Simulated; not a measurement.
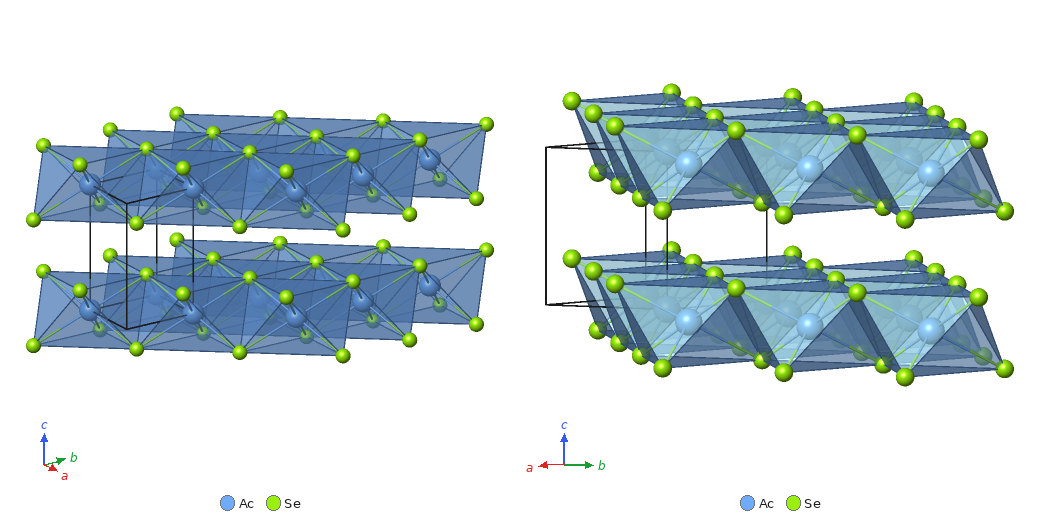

Polyhedra are drawn about Ac (bonds: Ac–Se below 3.5 Å); other atoms are plain spheres. Two views of the same piece.

System AcSe₂ (space group P-3m1, No. 164); source of the atomic positions: the geometry relaxed at fixed volume with DFT PBE, scalar-relativistic, plane waves, PAW; the starting structure was generated, so it need not be a known form of this composition.

> What figure surrounds each Ac atom, and what does it share with the other drawn polyhedra?

Ac: AcSe6 octahedron, sharing edges with six neighbours.

> How do these polyhedra hang together as a whole?

They form layers of edge-sharing octahedra parallel to (001).

> How far apart are the centres of linked polyhedra?

Centre to centre across a shared edge: 4.78 Å.

Cost: a run of the PBE fixed-volume relaxation behind this (3 atoms in its input) took 18 s of wall time on 2 threads of Arm Neoverse V2, with a peak memory of 0.73 GiB. The host was shared with other jobs. The program was a development build.
